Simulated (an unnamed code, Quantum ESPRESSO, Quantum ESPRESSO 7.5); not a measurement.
**germanene, 1 layer: biaxial strain by an ASE script**

Wanted: deformation of the bands of germanene, 1 layer, driven from Python.

Calculated with Quantum ESPRESSO 7.5; plane-wave DFT, PBE, GBRV ultrasoft pseudopotentials (geometry by the unnamed code with PAW datasets; geometry under PBE).

## 1. Starting point

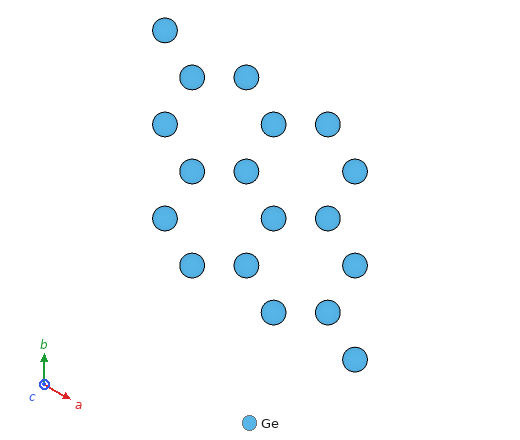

The starting structure, seen from above (germanium blue). 3×3×1 cells are drawn.

The cell holds 2 atoms: 2 Ge. Cell: a = 4.060 Å, b = 4.060 Å, c = 15.690 Å, α = 90.0°, β = 90.0°, γ = 120.0°. It derives from Ge. Vacuum lies along c.

Structure file:

```cif
data_structure
_symmetry_space_group_name_H-M 'P 1'
_symmetry_Int_Tables_number 1
_cell_length_a 4.0600
_cell_length_b 4.0600
_cell_length_c 15.6900
_cell_angle_alpha 90.000
_cell_angle_beta 90.000
_cell_angle_gamma 120.000
_cell_volume 223.98
loop_
_atom_site_label
_atom_site_type_symbol
_atom_site_fract_x
_atom_site_fract_y
_atom_site_fract_z
_atom_site_occupancy
Ge1 Ge 0.66667 0.33333 0.47801 1
Ge2 Ge 0.33333 0.66667 0.52199 1
```

## 2. Relaxation with the unnamed code

The geometry comes first, from a plane-wave PAW code, so that the later runs on this slab share one structure.

File input.yaml:

```yaml
crystal:
  lattice:
    - [4.06, 0.0, 0.0]
    - [-2.03, 3.5160631394, 0.0]
    - [0.0, 0.0, 15.69]
  atoms:
    - { symbol: Ge, position: [0.6666666667, 0.3333333333, 0.4780114723] }
    - { symbol: Ge, position: [0.3333333333, 0.6666666667, 0.5219885277] }
kpoints:
  mp_grid: { grid: [12, 12, 1] }
hamiltonian:
  xc: pbe
scf:
  occupations: { method: fermi_dirac, width: 0.05 }
  convergence: { dr2_threshold: 1.0e-08 }
efield:
  axis: 3
  dipole_correction: true
  ramp_position: 0.97
  ramp_width: 0.04
relax:
  f_tol: 0.01
  cell: { fix: [c, alpha, beta] }
output:
  write_potential: true
  write_density: true
  volumetric_format: npy
```

On the command line:

```bash
$ dft run input.yaml --threads 2 --pin off --max-ram 4096MiB --backend cpu --events-out ev --progress --plain --runs-dir out
```

Numbers of over 12 decimals in the logs are rounded to 6 here.

Log:

```text
Warning: relax.cell: scf.convergence.dr2_threshold = 1e-8 eV is looser than the 2e-10 eV advised for a relaxation that steers and ends on the stress (1e-10 eV for each atom of the cell: 2). What an SCF threshold leaves in a stress goes as its square root, and in the free energy as the threshold itself, and one threshold admits the most on a small cell: [figures from the program's tests cut] Set scf.convergence.dr2_threshold to 2e-10 eV or tighter. The threshold is an SCF's pass mark: one that does not reach it within its budget of iterations ends unconverged, or closes short of it on a stop that the run arms, and scf.convergence.dr2_threshold's page says what that costs each kind of run
Engine: dft, aarch64-unknown-linux-gnu
Pseudopotentials: kind: paw
Pseudopotential: Ge, paw, valence charge 14, recommended cutoff 420 eV (normal), Ge.paw
Functional definition: PBE
  parameter kappa = 0.804
  parameter beta = 0.066725
  exchange = pbe_x(kappa = kappa, mu = beta*pi^2/3)
  correlation = pbe_c(beta = beta)
Crystal: 2 atoms, lattice volume = 223.978 Å³
Basis set: ecut = 420 eV, 4385 PW (Γ), exchange–correlation on 60×60×216 points (8 copies of the dense FFT grid, shifted against one another)
Bands: 18, of which v1, the nominal top of the filled ones, is band 14 counted from 1 (13 counted from 0)
Symmetry: 6 space group operations
k-points: 19 of 144 (time reversal used)
Non-local potential: Ge, projectors of the file, l = 0: 2, l = 1: 2, l = 2: 3, l = 3: 1
PAW form: soft (Blöchl's): semilocal exchange-correlation on the pseudo side does not see the compensation charge
PAW one-centre angular grid: Ge, 590 points (default); XC on 64 Gauss nodes
Initial density: superposition of atomic densities (neutral atoms: chi_scale 0, normalization atom), corrected by the library's trained network
Initial wavefunctions: pseudopotential atomic-orbital guess
Functional: x = pbe(κ = 0.804, μ = 0.219515), c = pbe(β = 0.066725)
SCF iter   1: F=—  HF=-8589.010363 eV  |F-HF|=—  |Δ(HF+E_count)|=         —  Δρ=1.03e-3  dr2=3.50e-3  ethr=1.77e-3  p=0.000 e·Å  D=9.86e-5 V/Å  ΔV_dip=-0.00 eV  dr2_dipole=2.38e-8  V_vac-E_F(+/−)=4.44/4.45 eV  ⟨swp⟩=6.5  Hψ=1746  notcnv=0
efield: sawtooth ramp at fractional position 0.9700 (set: `efield.ramp_position`, or a place that a band, a saddle search or an elastic batch's reference lends), width 0.0400; the density the first Hamiltonian is built on has a dipole p = 0.000 e·Å; the dipole correction subtracts the counter field D = 9.86e-5 V/Å, which shifts the + side's vacuum level by -0.00 eV against the − side's; the planar-averaged density in the ramp window peaks in size at 1.5e-5 e/Å³
preconditioner: auto → LDOS  [metal: Δε(μ)=0.000 eV  Ē_g=8.396 eV  σ=0.050 eV  W_gap=0.00  n_scr=26 (ndim 8)  ℏωp=7.0 eV  f_vac=0.712  D(μ)=0.28/eV (n_scr^D=2)  β→1.0]
SCF iter   2: F=—  HF=-8589.010187 eV  |F-HF|=—  |Δ(HF+E_count)|=   1.76e-4  Δρ=4.96e-4  dr2=4.11e-4  ethr=1.25e-5  p=-0.000 e·Å  D=-2.73e-5 V/Å  ΔV_dip=0.00 eV  dr2_dipole=1.95e-8  V_vac-E_F(+/−)=4.48/4.48 eV  ⟨swp⟩=2.1  Hψ=837  notcnv=0
SCF iter   3: F=—  HF=-8589.010057 eV  |F-HF|=—  |Δ(HF+E_count)|=   1.30e-4  Δρ=1.32e-4  dr2=4.18e-5  ethr=1.47e-6  p=0.000 e·Å  D=2.86e-5 V/Å  ΔV_dip=-0.00 eV  dr2_dipole=1.87e-8  V_vac-E_F(+/−)=4.48/4.48 eV  ⟨swp⟩=2.0  Hψ=645  notcnv=0
SCF iter   4: F=—  HF=-8589.010011 eV  |F-HF|=—  |Δ(HF+E_count)|=   4.63e-5  Δρ=3.47e-5  dr2=2.73e-6  ethr=1.49e-7  p=-0.000 e·Å  D=-1.20e-5 V/Å  ΔV_dip=0.00 eV  dr2_dipole=1.76e-9  V_vac-E_F(+/−)=4.47/4.47 eV  ⟨swp⟩=2.0  Hψ=609  notcnv=0
SCF iter   5: F=—  HF=-8589.010028 eV  |F-HF|=—  |Δ(HF+E_count)|=   1.69e-5  Δρ=6.55e-6  dr2=9.55e-8  ethr=9.73e-9  p=0.000 e·Å  D=1.23e-6 V/Å  ΔV_dip=-0.00 eV  dr2_dipole=6.80e-10  V_vac-E_F(+/−)=4.47/4.47 eV  ⟨swp⟩=2.0  Hψ=609  notcnv=0
SCF iter   6: F=-8589.010028 eV  HF=-8589.010028 eV  |F-HF|=3.21e-8  |Δ(HF+E_count)|=   2.10e-7  Δρ=1.98e-6  dr2=8.31e-9  ethr=3.57e-11  p=-0.000 e·Å  D=-7.28e-6 V/Å  ΔV_dip=0.00 eV  dr2_dipole=2.60e-10  V_vac-E_F(+/−)=4.47/4.47 eV  ⟨swp⟩=8.9  Hψ=1968  notcnv=0
SCF 1 converged in 6 iterations: F = -8589.010028 eV  dr2 = 8.31e-9
  greatest PAW one-centre occupation: 0.998 electrons in one spin orbital (limit 2), on the Ge atom at site 1 (counted from 0), in its partial waves of l = 2
relax step   1: F+E_penalty+E_count = -8589.01002779 eV  Δ(F+E_penalty+E_count) = +0.000e0 eV  max|allowed force component| = 6.438e-2 eV/Å  Δτ_max = 0.0000 Å  P = -0.138 GPa  Ω = 223.978 Å³  fix = [c, alpha, beta]  reactions: c -0.032 GPa  (6 SCF iters, accepted)
Crystal: 2 atoms, lattice volume = 223.003 Å³
Initial density: handed on by an earlier stage of this run
Initial wavefunctions: those handed on with the density
iter 1 solved again at ethr=1.59e-7 eV; its pass at ethr=3.10e-3 eV (dr2=4.45e-5 eV) is discarded
SCF iter   1: F=—  HF=-8589.011286 eV  |F-HF|=—  |Δ(HF+E_count)|=         —  Δρ=1.70e-4  dr2=4.36e-5  ethr=1.59e-7  p=-0.000 e·Å  D=-8.03e-6 V/Å  ΔV_dip=0.00 eV  dr2_dipole=2.82e-10  V_vac-E_F(+/−)=4.47/4.47 eV  ⟨swp⟩=3.0  Hψ=2095  notcnv=0
efield: sawtooth ramp at fractional position 0.9700 (set: `efield.ramp_position`, or a place that a band, a saddle search or an elastic batch's reference lends), width 0.0400; the density the first Hamiltonian is built on has a dipole p = -0.000 e·Å; the dipole correction subtracts the counter field D = -8.03e-6 V/Å, which shifts the + side's vacuum level by +0.00 eV against the − side's; the planar-averaged density in the ramp window peaks in size at 1.2e-5 e/Å³
preconditioner: auto → LDOS  [metal: Δε(μ)=0.485 eV  Ē_g=22.367 eV  σ=0.050 eV  W_gap=0.50  n_scr=26 (ndim 8)  ℏωp=13.2 eV  f_vac=0.709  D(μ)=0.28/eV (n_scr^D=2)  β→1.0]
SCF iter   2: F=—  HF=-8589.011280 eV  |F-HF|=—  |Δ(HF+E_count)|=   5.02e-6  Δρ=4.34e-5  dr2=5.30e-6  ethr=1.56e-7  p=0.000 e·Å  D=8.30e-7 V/Å  ΔV_dip=-0.00 eV  dr2_dipole=7.43e-10  V_vac-E_F(+/−)=4.47/4.47 eV  ⟨swp⟩=2.5  Hψ=592  notcnv=0
SCF iter   3: F=—  HF=-8589.011295 eV  |F-HF|=—  |Δ(HF+E_count)|=   1.47e-5  Δρ=1.22e-5  dr2=4.34e-7  ethr=1.89e-8  p=-0.000 e·Å  D=-1.02e-5 V/Å  ΔV_dip=0.00 eV  dr2_dipole=8.04e-10  V_vac-E_F(+/−)=4.47/4.47 eV  ⟨swp⟩=2.0  Hψ=593  notcnv=0
SCF iter   4: F=—  HF=-8589.011295 eV  |F-HF|=—  |Δ(HF+E_count)|=   2.38e-8  Δρ=2.11e-6  dr2=1.24e-8  ethr=1.55e-9  p=-0.000 e·Å  D=-9.27e-7 V/Å  ΔV_dip=0.00 eV  dr2_dipole=3.34e-10  V_vac-E_F(+/−)=4.47/4.47 eV  ⟨swp⟩=2.0  Hψ=593  notcnv=0
SCF iter   5: F=-8589.011295 eV  HF=-8589.011295 eV  |F-HF|=1.35e-9  |Δ(HF+E_count)|=   4.22e-9  Δρ=6.39e-7  dr2=1.06e-9  ethr=3.57e-11  p=-0.000 e·Å  D=-6.61e-6 V/Å  ΔV_dip=0.00 eV  dr2_dipole=1.06e-10  V_vac-E_F(+/−)=4.47/4.47 eV  ⟨swp⟩=7.9  Hψ=1923  notcnv=0
SCF 2 converged in 5 iterations: F = -8589.011295 eV  dr2 = 1.06e-9
relax step   2: F+E_penalty+E_count = -8589.01129519 eV  Δ(F+E_penalty+E_count) = -1.267e-3 eV  max|allowed force component| = 1.826e-2 eV/Å  Δτ_max = 0.0047 Å  P = -0.061 GPa  Ω = 223.003 Å³  energy of the carried Pulay correction = +3.223e-5 eV  fix = [c, alpha, beta]  reactions: c -0.009 GPa  (5 SCF iters, accepted)
Crystal: 2 atoms, lattice volume = 222.086 Å³
iter 1 solved again at ethr=1.44e-7 eV; its pass at ethr=3.10e-3 eV (dr2=4.03e-5 eV) is discarded
SCF iter   1: F=—  HF=-8589.011582 eV  |F-HF|=—  |Δ(HF+E_count)|=         —  Δρ=1.09e-4  dr2=4.21e-5  ethr=1.44e-7  p=-0.000 e·Å  D=-6.79e-6 V/Å  ΔV_dip=0.00 eV  dr2_dipole=1.11e-10  V_vac-E_F(+/−)=4.48/4.48 eV  ⟨swp⟩=2.9  Hψ=2038  notcnv=0
efield: sawtooth ramp at fractional position 0.9700 (set: `efield.ramp_position`, or a place that a band, a saddle search or an elastic batch's reference lends), width 0.0400; the density the first Hamiltonian is built on has a dipole p = -0.000 e·Å; the dipole correction subtracts the counter field D = -6.79e-6 V/Å, which shifts the + side's vacuum level by +0.00 eV against the − side's; the planar-averaged density in the ramp window peaks in size at 1.2e-5 e/Å³
preconditioner: auto → LDOS  [metal: Δε(μ)=0.485 eV  Ē_g=22.383 eV  σ=0.050 eV  W_gap=0.50  n_scr=26 (ndim 8)  ℏωp=13.2 eV  f_vac=0.709  D(μ)=0.28/eV (n_scr^D=2)  β→1.0]
SCF iter   2: F=—  HF=-8589.011568 eV  |F-HF|=—  |Δ(HF+E_count)|=   1.36e-5  Δρ=5.08e-5  dr2=9.31e-6  ethr=1.44e-7  p=-0.000 e·Å  D=-1.39e-6 V/Å  ΔV_dip=0.00 eV  dr2_dipole=3.01e-10  V_vac-E_F(+/−)=4.47/4.47 eV  ⟨swp⟩=2.5  Hψ=598  notcnv=0
SCF iter   3: F=—  HF=-8589.011583 eV  |F-HF|=—  |Δ(HF+E_count)|=   1.46e-5  Δρ=8.88e-6  dr2=1.72e-7  ethr=3.32e-8  p=-0.000 e·Å  D=-7.16e-6 V/Å  ΔV_dip=0.00 eV  dr2_dipole=1.53e-10  V_vac-E_F(+/−)=4.47/4.47 eV  ⟨swp⟩=2.5  Hψ=593  notcnv=0
SCF iter   4: F=—  HF=-8589.011583 eV  |F-HF|=—  |Δ(HF+E_count)|=   1.06e-8  Δρ=2.15e-6  dr2=7.46e-9  ethr=3.57e-11  p=-0.000 e·Å  D=-2.44e-6 V/Å  ΔV_dip=0.00 eV  dr2_dipole=1.34e-10  V_vac-E_F(+/−)=4.47/4.47 eV  ⟨swp⟩=6.9  Hψ=2218  notcnv=0
SCF iter   5: F=-8589.011583 eV  HF=-8589.011583 eV  |F-HF|=1.46e-9  |Δ(HF+E_count)|=   6.67e-9  Δρ=5.65e-7  dr2=4.78e-10  ethr=2.66e-11  p=-0.000 e·Å  D=-5.42e-6 V/Å  ΔV_dip=0.00 eV  dr2_dipole=1.32e-11  V_vac-E_F(+/−)=4.47/4.47 eV  ⟨swp⟩=7.4  Hψ=1842  notcnv=0
SCF 3 converged in 5 iterations: F = -8589.011583 eV  dr2 = 4.78e-10
relax step   3: F+E_penalty+E_count = -8589.01158260 eV  Δ(F+E_penalty+E_count) = -2.874e-4 eV  max|allowed force component| = 7.454e-4 eV/Å  Δτ_max = 0.0010 Å  P = +0.003 GPa  Ω = 222.086 Å³  energy of the carried Pulay correction = +6.267e-5 eV  fix = [c, alpha, beta]  reactions: c -0.001 GPa  (5 SCF iters, accepted)
Initial wavefunctions: pseudopotential atomic-orbital guess (no wavefunctions were taken with the density)
iter 1 solved again at ethr=1.73e-7 eV; its pass at ethr=3.10e-3 eV (dr2=4.86e-5 eV) is discarded
SCF iter   1: F=—  HF=-8589.011506 eV  |F-HF|=—  |Δ(HF+E_count)|=         —  Δρ=2.82e-6  dr2=4.74e-9  ethr=1.73e-7  p=-0.000 e·Å  D=-5.42e-6 V/Å  ΔV_dip=0.00 eV  dr2_dipole=2.37e-11  V_vac-E_F(+/−)=4.47/4.47 eV  ⟨swp⟩=3.5  Hψ=2659  notcnv=0
efield: sawtooth ramp at fractional position 0.9700 (set: `efield.ramp_position`, or a place that a band, a saddle search or an elastic batch's reference lends), width 0.0400; the density the first Hamiltonian is built on has a dipole p = -0.000 e·Å; the dipole correction subtracts the counter field D = -5.42e-6 V/Å, which shifts the + side's vacuum level by +0.00 eV against the − side's; the planar-averaged density in the ramp window peaks in size at 1.2e-5 e/Å³
eigensolver tolerance schedule: the retry pair's looser diagonalisation over-reported the residual by 10241.85 of it (diagonalisation noise at 1.34 of the residual, at the tolerance the schedule requests for it); recorded, not acted on — ethr = c·dr2/N_el stays at c = 1.0e-1
preconditioner: auto → LDOS  [metal: Δε(μ)=0.481 eV  Ē_g=22.380 eV  σ=0.050 eV  W_gap=0.50  n_scr=26 (ndim 8)  ℏωp=13.2 eV  f_vac=0.710  D(μ)=0.28/eV (n_scr^D=2)  β→1.0]
SCF iter   2: F=—  HF=-8589.011519 eV  |F-HF|=—  |Δ(HF+E_count)|=   1.28e-5  Δρ=7.12e-7  dr2=1.30e-9  ethr=1.69e-11  p=-0.000 e·Å  D=-2.96e-6 V/Å  ΔV_dip=0.00 eV  dr2_dipole=8.83e-11  V_vac-E_F(+/−)=4.47/4.47 eV  ⟨swp⟩=8.3  Hψ=2727  notcnv=0
SCF iter   3: F=-8589.011519 eV  HF=-8589.011519 eV  |F-HF|=1.01e-9  |Δ(HF+E_count)|=  4.37e-10  Δρ=4.75e-7  dr2=6.73e-10  ethr=4.63e-12  p=-0.000 e·Å  D=-6.56e-6 V/Å  ΔV_dip=0.00 eV  dr2_dipole=8.79e-11  V_vac-E_F(+/−)=4.47/4.47 eV  ⟨swp⟩=5.2  Hψ=1909  notcnv=0
SCF 4 converged in 3 iterations: F = -8589.011519 eV  dr2 = 6.73e-10
relax step   4: F+E_penalty+E_count = -8589.01151913 eV  Δ(F+E_penalty+E_count) = +6.347e-5 eV  max|allowed force component| = 7.349e-4 eV/Å  Δτ_max = 0.0000 Å  P = +0.003 GPa  Ω = 222.086 Å³  fix = [c, alpha, beta]  reactions: c -0.000 GPa  stress off target by 3.94e-3 GPa on what of the cell is left free  SCF on the basis re-selected at this cell (its energy is not comparable with the rows above)  (3 SCF iters)
basis re-selected at this cell: Δ(F+E_penalty+E_count) = +6.347e-5 eV, ΔP = +0.000 GPa vs the last step (what re-selecting the basis moved, of the pressure what is left beyond the Pulay correction that the steps carried, after the strain that the cell walked since its last selection, with what the two solves' SCF thresholds leave and, on support functions, any second-order correction that the steps lacked; it is no m [...]
SCF converged after 3 iterations
Free energy (F): -8589.011519 eV
Harris-Foulkes:  -8589.011519 eV  (|F-HF|=1.01e-9)
Internal energy: -8589.009584 eV  (E = F + TS)
E sigma→0 (E₀):  -8589.010551 eV
Entropy (-TS):   -0.001935 eV (-0.968 meV/atom)
Fermi energy:    -1.865062 eV
Dipole field:    D = 0.000005 V/Å  (p = 0.000007 e·Å, saw-weighted, corrected)
Work function:   Φ+ = 4.4677 eV   Φ− = 4.4678 eV
Levels:          The Fermi level and band energies are counted from a zero that moves with the ramp; work functions are not
--- Per-component energies (eV) ---
  E_band       = -579.018427
  E_kinetic    = 219.987986
  E_local      = -14733.735915  (includes V_loc(G=0)·N_el)
  E_nonlocal   = 834.227719
  E_hartree    = 6923.843457
  E_xc         = -149.451260
  E_vxc        = -126.710762  (∫ρ·V_xc dr)
  E_paw        = -4036.754961  (= ΣΔE_a)
  E_vpaw       = -620.473623  (= ΣTr[D̂ρ^β])
  E_aug_tail   = 0.000614  (compensation charges beyond the density's cutoff)
  E_efield     = 0.000000  (sawtooth field / dipole correction)
  E_vefield    = -0.000024  (∫n·V_field dr)
  E_ewald      = 2352.872776
  E_smearing   = -0.001935  (= −TS)
  E_closure    = -0.000000  (closes the sum)
  Σ components = -8589.011519   (vs F -8589.011519, Δ=0.00e0)
--- Forces (eV/Å), atoms counted from 1 ---
  atom   1  Ge     0.00000000    -0.00000000     0.00072979
  atom   2  Ge    -0.00000000     0.00000000    -0.00074003
  max |Σ_I F_I| component: 1.02e-5 eV/Å
--- Stress (GPa, compression-positive) ---
        0.003945       0.000000      -0.000000
        0.000000       0.003945       0.000000
       -0.000000       0.000000      -0.000202
  P = ⅓ Tr σ = 0.0026 GPa (0.026 kbar)
--- Band table (eV; the first three rows and the last of 19) ---
  k-point 0: bands = [... 10 lower, -13.1271, -5.3843, -2.3461, -2.3461, -1.3948, 0.4559, 1.9895, 1.9895]
  k-point 1: bands = [... 10 lower, -13.0515, -5.4451, -3.2075, -2.5033, -0.5247, 0.4909, 1.8923, 2.2775]
  k-point 2: bands = [... 10 lower, -12.8263, -5.8582, -3.9431, -2.8652, 0.0863, 0.5507, 2.1443, 2.8240]
  k-point 18: bands = [... 10 lower, -10.1000, -10.1000, -5.5863, -1.8651, -1.8650, 2.5501, 4.3463, 4.3463]
--- Relaxed structure (3 steps of the walk, 3 accepted, 1 SCFs on fresh bases) ---
  F+E_penalty+E_count = -8589.01151913 eV   max|allowed force component| = 7.349e-4 eV/Å   (the final SCF, on the basis selected at the relaxed cell)
  cell:  # Å, volume = 222.0864 Å³
    - [4.042818, -1.2717211041292174e-18, 0]
    - [-2.021409, 3.501183, 0]
    - [0, 0, 15.69]
  atoms:
    - { symbol: Ge, position: [0.666667, 0.333333, 0.478374] }
    - { symbol: Ge, position: [0.333333, 0.666667, 0.521626] }
```

Run time: 11 s. Hardware: 2 threads of Arm Neoverse V1, shared host; peak memory 0.42 GiB.

Relaxation path:

```tsv
step	energy less that of the first step (eV)	largest force component (eV/Å)	pressure (GPa)	volume (Å³)
1	0.0000	0.0644	-0.14	223.98
2	-0.0013	0.0183	-0.06	223.00
3	-0.0016	0.0007	0.00	222.09
4*	-0.0015	0.0007	0.00	222.09
```

Relaxation steps marked * repeat the geometry before them on a plane-wave basis chosen anew for their cell, so energy and pressure can jump there.

Forces are held to the 6 operations that the run works with; a distortion that breaks them can't arise in this run.

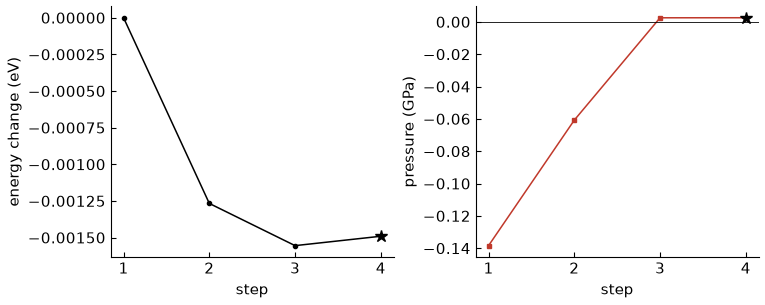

Energy and pressure along the relaxation. Stars mark steps on a basis chosen anew.

```tsv
cell as run	before	after	change
a (Å)	4.060	4.043	-0.4 %
b (Å)	4.060	4.043	-0.4 %
```

The relaxed structure:

```xyz
2
Lattice="4.0428 0.0000 0.0000 -2.0214 3.5012 0.0000 0.0000 0.0000 15.6900" Properties=species:S:1:pos:R:3
Ge    2.0214    1.1671    7.5057
Ge    0.0000    2.3341    8.1843
```

This step gave:

| Quantity | Value |
| --- | --- |
| free energy | -8589.0115 eV |
| energy at zero smearing | -8589.0106 eV |
| smearing term TS | 0.001935 eV |
| Fermi energy | -1.865 eV |
| gap by band count | 9.36e-6 eV |
| symmetry operations | 6 |
| work function of the upper face | 4.468 eV |
| work function of the lower face | 4.468 eV |
| dipole along the normal | 6.64e-6 e·Å |

[end of part 1 of 2]

[Logs are printed without paths, hosts, clocks, repeated set-up lines and the standing remarks that a program may print on its own settings, such as how far it seeks lower states.]

[Hosts, paths, dates, database ids (printed as entryN), source tags and the programs' standing remarks are cut or masked in the printed files.]

[Maps of the electrostatic potential energy from the unnamed code leave out the sawtooth potential of an applied field or a dipole correction, so their vacuum need not be flat; planar profiles and work functions include it.]
